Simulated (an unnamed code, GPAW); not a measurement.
## A 7-layer slab of Ag(111): work function by functional and basis

How far do functional and basis move the work function of a 7-layer slab of Ag(111)?

Calculated with GPAW 26.7.0 and the unnamed code; unnamed-code plane waves; slab in vacuum with a dipole correction, relaxation, in the first sound run; inputs show where later runs differ.

### Step 1. Set-up

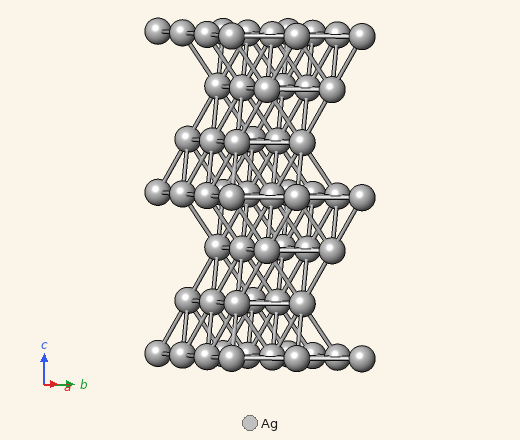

The starting structure, seen from the side, with the c axis up (silver light grey). 3×2×1 cells are drawn. Some periodic images of atoms are drawn too.

The cell holds 7 atoms: 7 Ag. Its edges and angles: a = 2.892 Å, b = 2.892 Å, c = 28.168 Å, α = 90.0°, β = 90.0°, γ = 60.0°. Vacuum lies along c.

### Step 2. Relaxing the atoms

Forces are removed first; all later runs use this geometry. The lowest 3 atoms are held at bulk positions and keep their forces.

File input.yaml:

```yaml
crystal:
  lattice:
    - [2.8920667351, 0.0, 0.0]
    - [1.4460333675, 2.504603262, 0.0]
    - [0.0, 0.0, 28.1681756059]
  atoms:
    - { symbol: Ag, position: [0.0, 0.0, 0.2485073971] }
    - { symbol: Ag, position: [0.3333333333, 0.3333333333, 0.3323382647] }
    - { symbol: Ag, position: [0.6666666667, 0.6666666667, 0.4161691324] }
    - { symbol: Ag, position: [0.0, 0.0, 0.5] }
    - { symbol: Ag, position: [0.3333333333, 0.3333333333, 0.5838308676] }
    - { symbol: Ag, position: [0.6666666667, 0.6666666667, 0.6676617353] }
    - { symbol: Ag, position: [0.0, 0.0, 0.7514926029] }
kpoints:
  mp_grid: { grid: [12, 12, 1] }
hamiltonian:
  xc: pbe
scf:
  occupations: { method: fermi_dirac, width: 0.1 }
efield:
  axis: 3
  dipole_correction: true
  ramp_width: 0.05
relax:
  f_tol: 0.02
  max_steps: 60
  constraints: [{ sites: [0, 1, 2] }]
output:
  write_potential: true
  write_density: true
  volumetric_format: npy
```

Launch:

```
$ dft run input.yaml --threads 4 --pin off --max-ram 8192MiB --backend cpu --events-out ev --progress --plain --runs-dir out
```

Numbers of over 12 decimals in the logs are rounded to 6 here.

Log:

```text
Engine: dft, x86_64-unknown-linux-gnu
Pseudopotentials: kind: paw
Pseudopotential: Ag, paw, valence charge 19, recommended cutoff 420 eV (normal), Ag.paw
Functional definition: PBE
  parameter kappa = 0.804
  parameter beta = 0.066725
  exchange = pbe_x(kappa = kappa, mu = beta*pi^2/3)
  correlation = pbe_c(beta = beta)
Crystal: 7 atoms, lattice volume = 204.036 Å³
Basis set: ecut = 420 eV, 3959 PW (Γ), exchange–correlation on 40×40×384 points (8 copies of the dense FFT grid, shifted against one another)
Bands: 80, of which v1, the nominal top of the filled ones, is band 67 counted from 1 (66 counted from 0)
Symmetry: 6 space group operations
k-points: 19 of 144 (time reversal used)
Non-local potential: Ag, projectors of the file, l = 0: 3, l = 1: 2, l = 2: 2, l = 3: 1
PAW form: soft (Blöchl's): semilocal exchange-correlation on the pseudo side does not see the compensation charge
PAW one-centre angular grid: Ag, 590 points (default); XC on 64 Gauss nodes
Initial density: superposition of atomic densities (neutral atoms: chi_scale 0, normalization atom), corrected by the library's trained network
Initial wavefunctions: pseudopotential atomic-orbital guess
Functional: x = pbe(κ = 0.804, μ = 0.219515), c = pbe(β = 0.066725)
SCF iter   1: F=—  HF=-53133.168739 eV  |F-HF|=—  |Δ(HF+E_count)|=         —  Δρ=1.17e-3  dr2=3.29e-2  ethr=1.77e-3  p=0.000 e·Å  D=4.83e-13 V/Å  ΔV_dip=-0.00 eV  dr2_dipole=1.28e-8  V_vac-E_F(+/−)=4.45/4.45 eV  ⟨swp⟩=6.5  Hψ=5720  notcnv=0  defer=37
efield: sawtooth ramp at fractional position 0.9750 (placed from the atoms, in the widest stretch of the axis that holds none; the zero of the levels goes with the place), width 0.0500; the density the first Hamiltonian is built on has a dipole p = 0.000 e·Å; the dipole correction subtracts the counter field D = 4.83e-13 V/Å, which shifts the + side's vacuum level by -0.00 eV against the − side's; the planar-averaged density in the ramp window peaks in size at 6.2e-5 e/Å³
preconditioner: auto → LDOS  [metal: Δε(μ)=0.077 eV  Ē_g=9.939 eV  σ=0.100 eV  W_gap=0.19  n_scr=40 (ndim 8)  ℏωp=22.8 eV  f_vac=0.391  D(μ)=2.09/eV (n_scr^D=12)  β→1.0]
SCF iter   2: F=—  HF=-53133.173135 eV  |F-HF|=—  |Δ(HF+E_count)|=   4.40e-3  Δρ=7.78e-4  dr2=1.33e-3  ethr=2.47e-5  p=-0.000 e·Å  D=-1.10e-6 V/Å  ΔV_dip=0.00 eV  dr2_dipole=1.16e-8  V_vac-E_F(+/−)=4.49/4.49 eV  ⟨swp⟩=2.5  Hψ=2986  notcnv=0  defer=56
SCF iter   3: F=—  HF=-53133.173282 eV  |F-HF|=—  |Δ(HF+E_count)|=   1.48e-4  Δρ=7.12e-4  dr2=9.38e-4  ethr=9.98e-7  p=-0.000 e·Å  D=-3.36e-7 V/Å  ΔV_dip=0.00 eV  dr2_dipole=1.22e-9  V_vac-E_F(+/−)=4.49/4.49 eV  ⟨swp⟩=2.3  Hψ=2894  notcnv=0  defer=56
SCF iter   4: F=—  HF=-53133.173042 eV  |F-HF|=—  |Δ(HF+E_count)|=   2.41e-4  Δρ=1.31e-4  dr2=4.71e-5  ethr=7.06e-7  p=-0.000 e·Å  D=-7.48e-7 V/Å  ΔV_dip=0.00 eV  dr2_dipole=6.28e-10  V_vac-E_F(+/−)=4.49/4.49 eV  ⟨swp⟩=2.1  Hψ=2146  notcnv=0  defer=56
iter 5 did not close the SCF: its close was put off for the readings that it lacked (scf_convergence_deferred on its scf_iter line)
SCF iter   5: F=-53133.173030 eV  HF=-53133.173033 eV  |F-HF|=2.37e-6  |Δ(HF+E_count)|=   8.91e-6  Δρ=3.89e-5  dr2=2.93e-6  ethr=3.54e-8  p=-0.000 e·Å  D=-3.01e-7 V/Å  ΔV_dip=0.00 eV  dr2_dipole=4.95e-11  V_vac-E_F(+/−)=4.49/4.49 eV  ⟨swp⟩=2.0  Hψ=2323  notcnv=0  defer=56
SCF iter   6: F=-53133.173032 eV  HF=-53133.173032 eV  |F-HF|=2.86e-8  |Δ(HF+E_count)|=   5.14e-7  Δρ=6.79e-6  dr2=1.12e-7  ethr=2.20e-9  p=-0.000 e·Å  D=-2.77e-7 V/Å  ΔV_dip=0.00 eV  dr2_dipole=3.23e-13  V_vac-E_F(+/−)=4.49/4.49 eV  ⟨swp⟩=8.5  Hψ=11574  notcnv=0
SCF 1 converged in 6 iterations: F = -53133.173032 eV  dr2 = 1.12e-7
  greatest PAW one-centre occupation: 1.000 electrons in one spin orbital (limit 2), on the Ag atom at site 2 (counted from 0), in its partial waves of l = 0
relax step   1: F+E_penalty+E_count = -53133.17303212 eV  Δ(F+E_penalty+E_count) = +0.000e0 eV  max|allowed force component| = 1.691e-1 eV/Å  Δτ_max = 0.0000 Å  (6 SCF iters, dr2 threshold 1.00e-5 eV, accepted)
Initial density: handed on by an earlier stage of this run
Initial wavefunctions: those handed on with the density
iter 1 solved again at ethr=3.88e-5 eV; its pass at ethr=3.10e-3 eV (dr2=5.16e-2 eV) is discarded
SCF iter   1: F=—  HF=-53133.205022 eV  |F-HF|=—  |Δ(HF+E_count)|=         —  Δρ=4.82e-3  dr2=4.63e-2  ethr=3.88e-5  p=-0.000 e·Å  D=-1.45e-6 V/Å  ΔV_dip=0.00 eV  dr2_dipole=2.41e-5  V_vac-E_F(+/−)=4.49/4.49 eV  ⟨swp⟩=1.9  Hψ=5916  notcnv=0  defer=81
efield: sawtooth ramp at fractional position 0.9750 (handed on by an earlier solve), width 0.0500; the density the first Hamiltonian is built on has a dipole p = -0.000 e·Å; the dipole correction subtracts the counter field D = -1.45e-6 V/Å, which shifts the + side's vacuum level by +0.00 eV against the − side's; the planar-averaged density in the ramp window peaks in size at 6.9e-6 e/Å³
preconditioner: auto → LDOS  [metal: Δε(μ)=0.121 eV  Ē_g=9.842 eV  σ=0.100 eV  W_gap=0.29  n_scr=40 (ndim 8)  ℏωp=22.8 eV  f_vac=0.384  D(μ)=2.11/eV (n_scr^D=12)  β→1.0]
SCF iter   2: F=—  HF=-53133.200615 eV  |F-HF|=—  |Δ(HF+E_count)|=   4.41e-3  Δρ=3.84e-3  dr2=6.14e-2  ethr=3.48e-5  p=0.002 e·Å  D=1.71e-3 V/Å  ΔV_dip=-0.05 eV  dr2_dipole=1.55e-2  V_vac-E_F(+/−)=4.44/4.49 eV  ⟨swp⟩=2.0  Hψ=2715  notcnv=0  defer=81
SCF iter   3: F=—  HF=-53133.189090 eV  |F-HF|=—  |Δ(HF+E_count)|=   1.15e-2  Δρ=5.56e-4  dr2=1.45e-3  ethr=3.48e-5  p=-0.001 e·Å  D=-1.08e-3 V/Å  ΔV_dip=0.03 eV  dr2_dipole=4.70e-4  V_vac-E_F(+/−)=4.52/4.49 eV  ⟨swp⟩=2.0  Hψ=2323  notcnv=0  defer=81
SCF iter   4: F=—  HF=-53133.189469 eV  |F-HF|=—  |Δ(HF+E_count)|=   3.80e-4  Δρ=6.36e-4  dr2=9.12e-4  ethr=1.09e-6  p=-0.001 e·Å  D=-1.02e-3 V/Å  ΔV_dip=0.03 eV  dr2_dipole=2.09e-8  V_vac-E_F(+/−)=4.52/4.49 eV  ⟨swp⟩=2.3  Hψ=2759  notcnv=0  defer=81
SCF iter   5: F=—  HF=-53133.189246 eV  |F-HF|=—  |Δ(HF+E_count)|=   2.24e-4  Δρ=5.11e-5  dr2=8.48e-6  ethr=6.86e-7  p=-0.002 e·Å  D=-1.40e-3 V/Å  ΔV_dip=0.04 eV  dr2_dipole=3.85e-12  V_vac-E_F(+/−)=4.53/4.49 eV  ⟨swp⟩=2.1  Hψ=2597  notcnv=0  defer=81
SCF iter   6: F=-53133.189247 eV  HF=-53133.189247 eV  |F-HF|=1.97e-7  |Δ(HF+E_count)|=   1.38e-6  Δρ=2.26e-5  dr2=9.80e-7  ethr=1.34e-9  p=-0.002 e·Å  D=-1.41e-3 V/Å  ΔV_dip=0.04 eV  dr2_dipole=3.74e-8  V_vac-E_F(+/−)=4.53/4.49 eV  ⟨swp⟩=10.9  Hψ=11290  notcnv=0
SCF 2 converged in 6 iterations: F = -53133.189247 eV  dr2 = 9.80e-7
relax step   2: F+E_penalty+E_count = -53133.18924685 eV  Δ(F+E_penalty+E_count) = -1.621e-2 eV  max|allowed force component| = 3.666e-2 eV/Å  Δτ_max = 0.1903 Å  (6 SCF iters, dr2 threshold 1.79e-6 eV, accepted)
SCF iter   1: F=—  HF=-53133.190502 eV  |F-HF|=—  |Δ(HF+E_count)|=         —  Δρ=1.06e-3  dr2=3.02e-3  ethr=1.52e-5  p=-0.002 e·Å  D=-1.41e-3 V/Å  ΔV_dip=0.04 eV  dr2_dipole=7.99e-4  V_vac-E_F(+/−)=4.53/4.49 eV  ⟨swp⟩=3.8  Hψ=3161  notcnv=0  defer=82
efield: sawtooth ramp at fractional position 0.9750 (handed on by an earlier solve), width 0.0500; the density the first Hamiltonian is built on has a dipole p = -0.002 e·Å; the dipole correction subtracts the counter field D = -1.41e-3 V/Å, which shifts the + side's vacuum level by +0.04 eV against the − side's; the planar-averaged density in the ramp window peaks in size at 5.9e-6 e/Å³
preconditioner: auto → LDOS  [metal: Δε(μ)=0.118 eV  Ē_g=9.843 eV  σ=0.100 eV  W_gap=0.29  n_scr=40 (ndim 8)  ℏωp=22.8 eV  f_vac=0.383  D(μ)=2.11/eV (n_scr^D=12)  β→1.0]
SCF iter   2: F=—  HF=-53133.190196 eV  |F-HF|=—  |Δ(HF+E_count)|=   3.06e-4  Δρ=8.66e-4  dr2=3.92e-3  ethr=2.27e-6  p=-0.001 e·Å  D=-7.08e-4 V/Å  ΔV_dip=0.02 eV  dr2_dipole=2.28e-3  V_vac-E_F(+/−)=4.51/4.49 eV  ⟨swp⟩=2.1  Hψ=2848  notcnv=0  defer=82
SCF iter   3: F=—  HF=-53133.189629 eV  |F-HF|=—  |Δ(HF+E_count)|=   5.68e-4  Δρ=1.15e-4  dr2=1.88e-4  ethr=2.27e-6  p=-0.001 e·Å  D=-1.24e-3 V/Å  ΔV_dip=0.04 eV  dr2_dipole=1.44e-4  V_vac-E_F(+/−)=4.52/4.49 eV  ⟨swp⟩=2.0  Hψ=2147  notcnv=0  defer=82
SCF iter   4: F=—  HF=-53133.189630 eV  |F-HF|=—  |Δ(HF+E_count)|=   1.54e-6  Δρ=1.45e-4  dr2=4.72e-5  ethr=1.41e-7  p=-0.001 e·Å  D=-1.19e-3 V/Å  ΔV_dip=0.03 eV  dr2_dipole=5.30e-6  V_vac-E_F(+/−)=4.52/4.49 eV  ⟨swp⟩=2.0  Hψ=2246  notcnv=0  defer=82
SCF iter   5: F=—  HF=-53133.189849 eV  |F-HF|=—  |Δ(HF+E_count)|=   2.19e-4  Δρ=2.57e-5  dr2=1.38e-6  ethr=3.55e-8  p=-0.001 e·Å  D=-1.29e-3 V/Å  ΔV_dip=0.04 eV  dr2_dipole=1.38e-8  V_vac-E_F(+/−)=4.52/4.49 eV  ⟨swp⟩=2.1  Hψ=2365  notcnv=0  defer=82
SCF iter   6: F=-53133.189849 eV  HF=-53133.189849 eV  |F-HF|=5.70e-8  |Δ(HF+E_count)|=   2.63e-7  Δρ=3.83e-6  dr2=7.32e-8  ethr=7.52e-11  p=-0.001 e·Å  D=-1.28e-3 V/Å  ΔV_dip=0.04 eV  dr2_dipole=3.05e-8  V_vac-E_F(+/−)=4.52/4.49 eV  ⟨swp⟩=8.3  Hψ=11244  notcnv=0
SCF 3 converged in 6 iterations: F = -53133.189849 eV  dr2 = 7.32e-8
relax step   3: F+E_penalty+E_count = -53133.18984854 eV  Δ(F+E_penalty+E_count) = -6.017e-4 eV  max|allowed force component| = 5.397e-3 eV/Å  Δτ_max = 0.0324 Å  (6 SCF iters, accepted)
NSCF: frozen V_eff on 19 k-points
the band table was solved once a step of the walk had ended and its energy, with any forces and stress, was formed, with the checks that follow a solve (7650 applications of the Hamiltonian). They found nothing against the state; the energy, forces and stress were not computed again (output.eigenvalues in the input reference)
WARN: The output density's exchange-correlation potential varies sharply where the density is thin. Do not read a vacuum level from v_tot or v_xc, or from such a field of the output density. On a cell that repeats whose density bears no net charge and no dipole along the vacuum's axis use v_es (v_loc + v_h of the components); under efield.dipole_correction with no amplitude use v_es + v_field, which holds any externa [...]
SCF converged after 6 iterations
Free energy (F): -53133.189849 eV
Harris-Foulkes:  -53133.189849 eV  (|F-HF|=5.70e-8)
Internal energy: -53133.119899 eV  (E = F + TS)
E sigma→0 (E₀):  -53133.154874 eV
Entropy (-TS):   -0.069950 eV (-9.993 meV/atom)
Fermi energy:    8.289833 eV
Dipole field:    D = -0.001046 V/Å  (p = -0.001179 e·Å, saw-weighted, corrected)
Work function:   Φ+ = 4.5206 eV   Φ− = 4.4912 eV
Levels:          The Fermi level and band energies are counted from a zero that moves with the ramp; work functions are not
--- Per-component energies (eV) ---
  E_band       = -2826.362849
  E_kinetic    = 3691.046168
  E_local      = -188694.329323  (includes V_loc(G=0)·N_el)
  E_nonlocal   = 560.599146
  E_hartree    = 93070.584408
  E_xc         = -1293.043233
  E_vxc        = -1642.772156  (∫ρ·V_xc dr)
  E_paw        = -27314.904195  (= ΣΔE_a)
  E_vpaw       = -2882.134572  (= ΣTr[D̂ρ^β])
  E_aug_tail   = 0.002290  (compensation charges beyond the density's cutoff)
  E_efield     = 0.000001  (sawtooth field / dipole correction)
  E_vefield    = 0.010586  (∫n·V_field dr)
  E_ewald      = 66846.924838
  E_smearing   = -0.069950  (= −TS)
  E_closure    = 0.000000  (closes the sum)
  Σ components = -53133.189849   (vs F -53133.189849, Δ=0.00e0)
--- Forces (eV/Å), atoms counted from 1 ---
  atom   1  Ag    -0.00000000    -0.00000000    -0.16535674
  atom   2  Ag    -0.00000000     0.00000000     0.03520024
  atom   3  Ag     0.00000000     0.00000000     0.13396014
  atom   4  Ag     0.00000000     0.00000000    -0.00539730
  atom   5  Ag     0.00000000     0.00000000     0.00124150
  atom   6  Ag    -0.00000000     0.00000000    -0.00220423
  atom   7  Ag    -0.00000000    -0.00000000     0.00237574
  max |Σ_I F_I| component: 1.81e-4 eV/Å
--- Band table (eV; the first three rows and the last of 19) ---
  k-point 0: bands = [... 63 lower, 5.0571, 5.2312, 5.2312, 5.3342, 5.3342, 6.3019, 7.8595, 8.3408, ... 9 higher]
  k-point 1: bands = [... 63 lower, 5.0586, 5.1375, 5.2357, 5.3416, 5.6617, 6.7533, 8.1853, 8.7669, ... 9 higher]
  k-point 2: bands = [... 63 lower, 5.0586, 5.2456, 5.3594, 5.4476, 6.3284, 7.5382, 8.9594, 9.8008, ... 9 higher]
  k-point 18: bands = [... 63 lower, 11.6160, 11.6559, 11.6616, 11.8485, 12.0271, 12.0524, 12.5042, 12.5238, ... 9 higher]
--- Relaxed structure (3 steps of the walk, 3 accepted, 0 SCFs on fresh bases) ---
  F+E_penalty+E_count = -53133.18984854 eV   max|allowed force component| = 5.397e-3 eV/Å
  atoms:
    - { symbol: Ag, position: [0.0, 0.0, 0.248507] }
    - { symbol: Ag, position: [0.333333, 0.333333, 0.3323382647] }
    - { symbol: Ag, position: [0.666667, 0.666667, 0.416169] }
    - { symbol: Ag, position: [0, 1.4475222883263209e-18, 0.502008] }
    - { symbol: Ag, position: [0.333333, 0.333333, 0.587719] }
    - { symbol: Ag, position: [0.666667, 0.666667, 0.673082] }
    - { symbol: Ag, position: [0, 5.4741923759599515e-18, 0.759086] }
```

Run time: 17 s. Hardware: 4 threads of AMD EPYC 7B13 (Zen 3), shared host; peak memory 0.8 GiB.

Step by step:

```
step  energy less that of the first step (eV)  largest force component (eV/Å)
   1                                   0.0000                          0.1691
   2                                  -0.0162                          0.0367
   3                                  -0.0168                          0.0054
```

The run keeps the 6 symmetry operations that it works with, so distortions that break them were not tested.

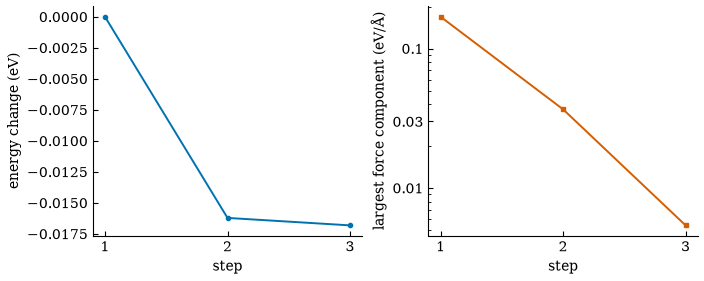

Energy and largest force along the relaxation.

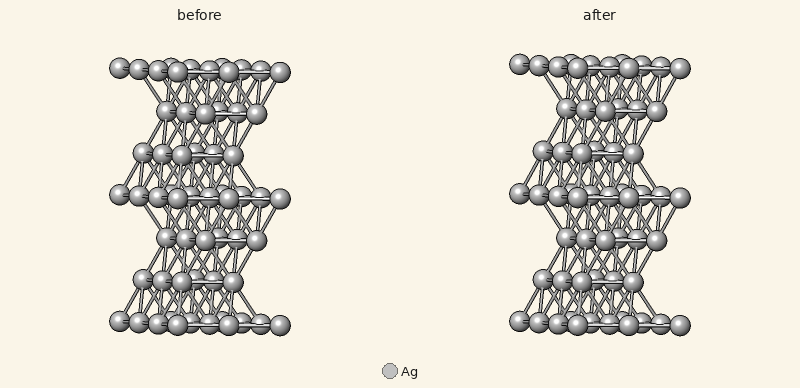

The structure before and after the relaxation, drawn at the same scale.

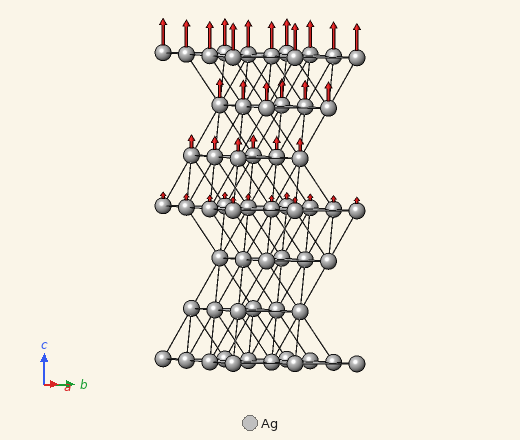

Displacements in the relaxation, exaggerated; the longest in the cell stands for 0.21 Å. 3×2×1 cells are drawn. Some periodic images of atoms are drawn too.

The atoms that moved most (Å):

| atom | dx | dy | dz | length |
| --- | --- | --- | --- | --- |
| Ag7 | 0.000 | 0.000 | 0.214 | 0.214 |
| Ag6 | 0.000 | 0.000 | 0.153 | 0.153 |
| Ag5 | 0.000 | 0.000 | 0.110 | 0.110 |
| Ag4 | 0.000 | 0.000 | 0.057 | 0.057 |

The relaxed structure:

```
Ag
1.0
     2.89207    0.00000    0.00000
     1.44603    2.50460    0.00000
     0.00000    0.00000   28.16818
Ag
7
Direct
  0.00000 0.00000 0.24851
  0.33333 0.33333 0.33234
  0.66667 0.66667 0.41617
  0.00000 0.00000 0.50201
  0.33333 0.33333 0.58772
  0.66667 0.66667 0.67308
  0.00000 0.00000 0.75909
```

This step gave:

| Item | Value |
| --- | --- |
| free energy | -53133.1898 eV |
| smearing term TS | 0.06995 eV |
| symmetry operations | 6 |
| upper work function | 4.521 eV |
| lower work function | 4.491 eV |
| dipole along the normal | -0.001179 e·Å |
| dipole field | -0.001046 V/Å |
| vacuum level above | 12.81 eV |
| vacuum level below | 12.78 eV |

The electrostatic potential energy of an electron (with the applied field's), less the Fermi level, planar mean oscillates, so the rows of the table below give means over windows of 2.35 Å about each position, cut where the curve ends. Its maxima inside the range that stand out by 2 % of the span (Å: eV): 8.2: 0.733, 10.6: 0.818, 12.9: 1.12, 15.4: 1.06, 17.8: 1.06, 20.2: 1.03. Its minima: 7.0: -12.4, 9.4: -12.6, 11.7: -12.5, 14.1: -12.5, 16.6: -12.5, 18.9: -12.6, 21.4: -12.4.

Table of electrostatic potential energy of an electron (with the applied field's), less the Fermi level, planar mean by z; means over each step:

```csv
z (Å),"electrostatic potential energy of an electron (with the applied field's), less the Fermi level, planar mean (eV)"
1.18,4.49
3.53,4.47
5.88,-1.30
8.23,-5.96
10.58,-5.94
12.93,-5.54
15.28,-5.56
17.63,-5.64
19.98,-5.56
22.33,-2.52
24.68,4.49
27.03,4.52
```

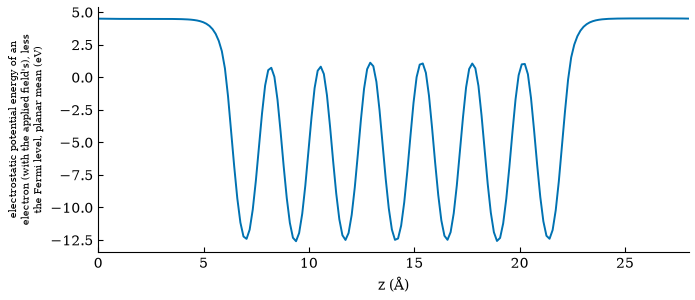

Electrostatic potential energy of an electron (with the applied field's), less the Fermi level, planar mean, plotted against z.

The valence density, planar mean oscillates, so the rows of the table below give means over windows of 2.35 Å about each position, cut where the curve ends. Its maxima inside the range that stand out by 2 % of the span (Å: e/Å³): 7.0: 2.60, 9.4: 2.61, 11.7: 2.62, 14.1: 2.59, 16.6: 2.62, 18.9: 2.61, 21.4: 2.61. Its minima: 8.2: 0.191, 10.6: 0.193, 12.9: 0.177, 15.4: 0.180, 17.8: 0.181, 20.1: 0.177.

Valence density, planar mean against z; means over each step:

```csv
z (Å),"valence density, planar mean (e/Å³)"
1.18,0
3.53,7.5e-4
5.88,0.612
8.23,1.10
10.58,1.10
12.93,1.04
15.28,1.05
17.63,1.06
19.98,1.05
22.33,0.796
24.68,0.00119
27.03,3.8e-6
```

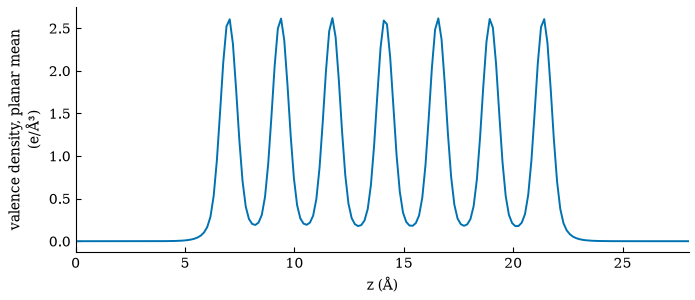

Valence density, planar mean against z.

The relaxation lowered the energy of the cell by 0.0168 eV.

(Continued in part 2 of 3.)

[Logs are printed without paths, hosts, clocks, repeated set-up lines and the standing remarks that a program may print on its own settings, such as how far it seeks lower states.]

[Hosts, paths, dates, database ids (printed as entryN), source tags and the programs' standing remarks are cut or masked in the printed files.]
